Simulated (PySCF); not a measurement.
CH4SSi: geometry relaxation

- system: CH4SSi, SMILES [CH]S[SiH3]
- method: PBE0-D3(BJ)/def2-SVP geometry optimisation, gas phase (PySCF 2.14.0)

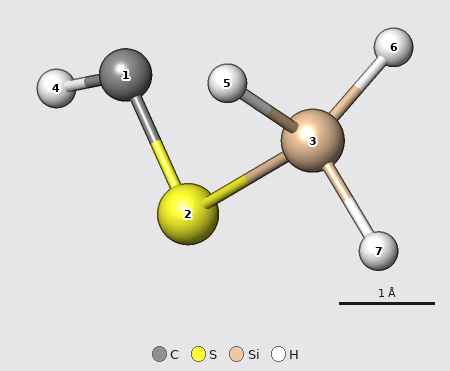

*The starting structure (ball-and-stick view, seen at a tilt; atoms are numbered from 1 in the order of the input).*

Input:
```
{"job": {"xc": "PBE0", "basis": "def2-SVP", "d3": "d3bj", "grid": 2, "kind": "geom", "shake": 0.01}, "charge": 0, "multiplicity": 1}
C     -0.355315     1.660139     0.493679
S     -1.073026     0.198966     0.745835
Si     0.400106    -0.937166    -0.423285
H     -0.960431     2.437383     1.008614
H      1.688887    -0.692712     0.233536
H      0.350847    -0.380912    -1.760899
H     -0.020450    -2.319701    -0.320327
```

The first line tells a small driver script what to run in PySCF; the rest is the geometry in Å.

Machine: 1 CPU thread, shared host.

Run as:
```bash
OMP_NUM_THREADS=1 python <driver script> task.json out
```

Log:
```
step   0  E = -727.53012269  max force = 0.017791
step   1  E = -727.53288839  max force = 0.001890
step   2  E = -727.53296519  max force = 0.001545
step   3  E = -727.53297154  max force = 0.000645
step   4  E = -727.53298239  max force = 0.000218
optimisation converged
```

Trajectory as extended XYZ (Å, eV, eV/Å), 5 frames, from step=0 to step=4:
```
7
Properties=species:S:1:pos:R:3:forces:R:3 step=0 energy=-19797.10301
C    -0.3553    1.6601    0.4937    0.5362   0.7313  -0.2803
S    -1.0730    0.1990    0.7458   -0.4884  -0.4289   0.2389
Si    0.4001   -0.9372   -0.4233   -0.1159   0.6978   0.6656
H    -0.9604    2.4374    1.0086   -0.1620  -0.1315   0.1148
H     1.6889   -0.6927    0.2335    0.3759  -0.0586   0.1188
H     0.3508   -0.3809   -1.7609   -0.0134   0.1047  -0.7400
H    -0.0204   -2.3197   -0.3203   -0.1322  -0.9149  -0.1177
7
Properties=species:S:1:pos:R:3:forces:R:3 step=1 energy=-19797.17827
C    -0.3480    1.7319    0.4943    0.0972   0.0515  -0.0418
S    -1.0574    0.2358    0.7374   -0.0847  -0.0272   0.0645
Si    0.4151   -0.9438   -0.3975    0.0058  -0.0128  -0.0657
H    -1.0135    2.4435    1.0388   -0.0276  -0.0733  -0.0049
H     1.7422   -0.7593    0.2464    0.0018   0.0214  -0.0165
H     0.3809   -0.4728   -1.8066    0.0396   0.0519   0.0006
H     0.0064   -2.3787   -0.3493   -0.0321  -0.0115   0.0638
7
Properties=species:S:1:pos:R:3:forces:R:3 step=2 energy=-19797.18036
C    -0.3373    1.7240    0.4946    0.0178   0.0609  -0.0279
S    -1.0572    0.2332    0.7417   -0.0361  -0.0794  -0.0010
Si    0.4139   -0.9409   -0.3997   -0.0112  -0.0307  -0.0100
H    -1.0174    2.4276    1.0293    0.0089   0.0221   0.0218
H     1.7410   -0.7534    0.2430    0.0055   0.0085  -0.0109
H     0.3855   -0.4596   -1.8064    0.0161   0.0181   0.0118
H    -0.0028   -2.3743   -0.3390   -0.0010   0.0006   0.0162
7
Properties=species:S:1:pos:R:3:forces:R:3 step=3 energy=-19797.18053
C    -0.3430    1.7233    0.4845    0.0144   0.0152   0.0263
S    -1.0635    0.2308    0.7348    0.0091  -0.0332   0.0072
Si    0.4130   -0.9417   -0.4016   -0.0277  -0.0102  -0.0148
H    -1.0079    2.4237    1.0426   -0.0133   0.0239  -0.0202
H     1.7387   -0.7458    0.2416    0.0015  -0.0007  -0.0005
H     0.3906   -0.4583   -1.8075    0.0068  -0.0012   0.0040
H    -0.0021   -2.3754   -0.3310    0.0092   0.0062  -0.0020
7
Properties=species:S:1:pos:R:3:forces:R:3 step=4 energy=-19797.18083
C    -0.3414    1.7233    0.4912   -0.0019  -0.0049  -0.0021
S    -1.0612    0.2289    0.7387    0.0015   0.0112  -0.0007
Si    0.4130   -0.9428   -0.4018   -0.0043   0.0017   0.0056
H    -1.0136    2.4283    1.0355   -0.0012  -0.0089   0.0011
H     1.7397   -0.7488    0.2399    0.0030  -0.0016  -0.0006
H     0.3909   -0.4558   -1.8063    0.0007  -0.0017  -0.0007
H    -0.0016   -2.3765   -0.3338    0.0021   0.0041  -0.0025
```

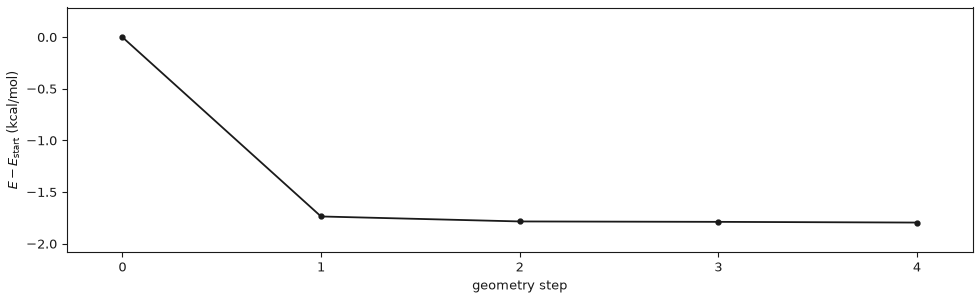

*Progress of the relaxation, step by step (steps are counted from 0).*

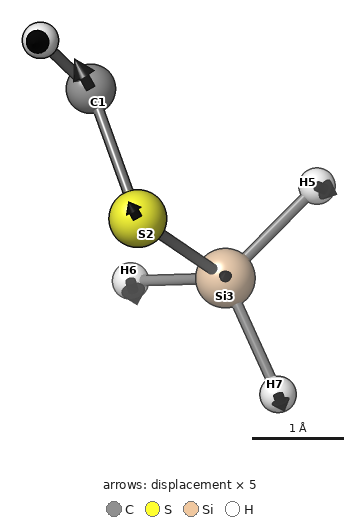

*The starting structure with the displacements as black arrows, magnified 5 times (ball-and-stick view, seen at a tilt). The two geometries are laid on each other by the best rigid fit.*

The largest move after the best rigid fit is that of C1, 0.078 Å. By element the largest moves are C 0.078 Å, H 0.073 Å, S 0.044 Å, Si 0.021 Å. Among the contacts that change: Si3–H6 1.450 → 1.487 Å, C1–S2 1.647 → 1.677 Å, Si3–H5 1.467 → 1.486 Å, C1–H4 1.111 → 1.116 Å. Among the angles that change: S2–C1–H4 108.2° → 103.4°, H6–Si3–H7 115.0° → 110.7°, S2–Si3–H5 105.3° → 107.7°. After 4 geometry steps the energy has fallen by 1.79 kcal/mol. Largest force component: 0.91 eV/Å at the start, 0.011 eV/Å at the end. (Atoms are counted from 1 in the order of the input.)

Results in brief:

- outcome: converged
- total energy: −727.532982 hartree
- dipole moment: 1.62 D
- point group: Cs
- wall time: 8.9 s
- peak memory: 0.37 GiB

Hardware used: one thread of Arm Neoverse V1. The machine was shared with other jobs.
